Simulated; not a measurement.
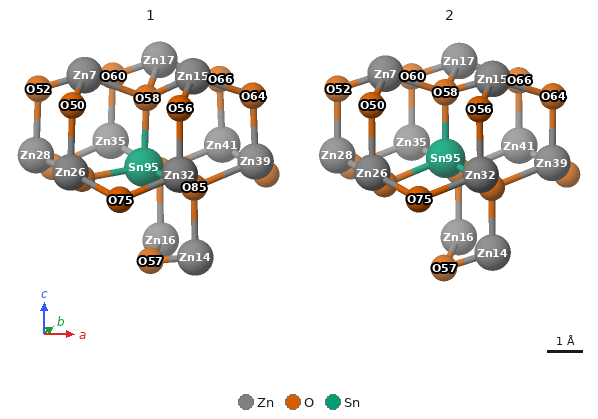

Two geometries of a defect cell of composition Zn₄₆O₄₈Sn (cell charge +1), drawn at one scale. One is the start of a relaxation, the other its converged end. Style: ball-and-stick. Shown: the atoms within 4.2 Å of the atom that moves most (axes of the cell of the calculation (origin shifted)), slightly off an axis.

Method: DFT, PBEsol, PAW, plane waves. Set-up: plane-wave cutoff 420 eV; k-point mesh 1 × 1 × 1; mesh shifted by (0.25, 0.25, 0.25); collinear spin; atoms relaxed in a fixed cell; force threshold 0.03 eV/Å; at most 80 steps.

Q: Which one is relaxed?

A: Structure 1 is the relaxed one. After 6 geometry steps the energy has fallen by 1.922 eV per cell of the calculation. Largest force component: 2 eV/Å at the start, 0.013 eV/Å at the end. The Sn atom moves most: 0.27 Å roughly along [−1 −1 −3]. Largest moves by element: Sn 0.27 Å, O 0.27 Å, Zn 0.23 Å. The cell stays as it was. Some distances before and after: O–Zn 1.939 → 2.083 Å, O–Zn 1.967 → 2.087 Å, O–Zn 1.954 → 2.060 Å, O–Sn 1.963 → 2.064 Å. Among the angles between lasting bonds that change: O–Sn–O 107.4° → 118.3°, O–Sn–O 109.0° → 99.5°, O–Sn–O 109.7° → 119.1°. The run took 9.7 s on 1 × NVIDIA GB200 with 8 threads of Arm Neoverse-V2, peak memory 2.2 GiB.

Limits of the set-up: the cell is charged, on a uniform background, and energies carry no finite-size correction.
